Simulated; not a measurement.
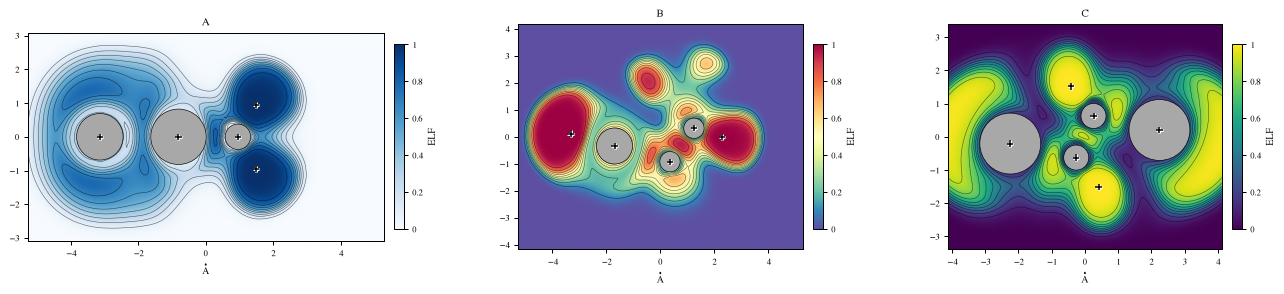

The ELF of 3 systems, each on a plane through atoms (crosses mark nuclei in the plane; grey discs cover the cores).

These are results of isolated molecule in a Gaussian basis; Kohn-Sham density functional theory, functional PBE0, not measurements.

System 1: C₃H₈In (SMILES CC[CH2][InH+]) (charge +1), the plane of atoms C2, C3 and In4. Geometry: PBE0-D3(BJ)/def2-SVP; core potentials replace the inner electrons of In.

```
atom    x (Å)    y (Å)    z (Å)
   C  -0.5986  -0.0749  -0.9345
   C  -0.0411  -1.4738  -0.7324
   C   0.5869  -1.6820   0.6398
  In   1.9052  -0.0617   1.0881
   H  -1.3453   0.1889  -0.1687
   H   0.2061   0.6952  -0.9048
   H  -1.0770   0.0431  -1.9170
   H   0.6854  -1.7148  -1.5246
   H  -0.8520  -2.2151  -0.8377
   H   1.1633  -2.6155   0.7382
   H  -0.1555  -1.6544   1.4561
   H   2.9474   1.2233   1.4419
```

System 2: C₂H₂Ga₂, the molecular plane. Geometry: PBE0-D3(BJ)/def2-SVP.

```yaml
atoms:
  - { symbol: C, position_ang: [-0.5814, -0.0277, 0.2629] }
  - { symbol: C, position_ang: [-0.0766, -1.2863, 0.2913] }
  - { symbol: Ga, position_ang: [-1.9556, -0.1438, 1.7515] }
  - { symbol: Ga, position_ang: [1.2975, -1.1703, -1.1974] }
  - { symbol: H, position_ang: [-0.4627, -2.0297, 1.0237] }
  - { symbol: H, position_ang: [-0.1954, 0.7157, -0.4695] }
```

System 3: CH₂GeTe (SMILES [CH2]=[Ge]=[Te]), the molecular plane. Geometry: PBE0-D3(BJ)/def2-SVP; core potentials replace the inner electrons of Te.

```xyz
5

C    -1.0189   -1.5215    0.9331
Ge    0.4043   -0.6193    1.4455
Te    2.2768    0.5770    2.1505
H    -1.8794   -0.9895    0.5215
H    -1.0261   -2.6111    1.0057
```

**Match each panel to its system.**

Panel A is system 3, CH₂GeTe: the plane holds C, Ge, Te and H. C–Ge (1.76 Å): the ELF peaks at about 0.80 in the valence shell of C, 0.7 Å from its nucleus, and is about 0.50 at the midpoint. Panel B is system 1, C₃H₈In: the plane holds C, In and H. C–C (1.52 Å): the ELF peaks at about 0.95 between the atoms; a shared electron pair. Panel C is system 2, C₂H₂Ga₂: the plane holds C, Ga and H. C–C (1.36 Å): the ELF peaks at about 0.90 between the atoms, as expected for localised, covalent bonding.

Cost: 3 timed runs behind this (inputs of 5 to 12 atoms) needed 5.4 to 9.6 s of wall time each, on 2 threads of Arm Neoverse V1. Launch command: `dft run input.yaml --threads 2 --pin off --max-ram 4350MiB --events-out events.jsonl --progress --plain --runs-dir runs`. The hosts were shared with other jobs. The program was a development build.
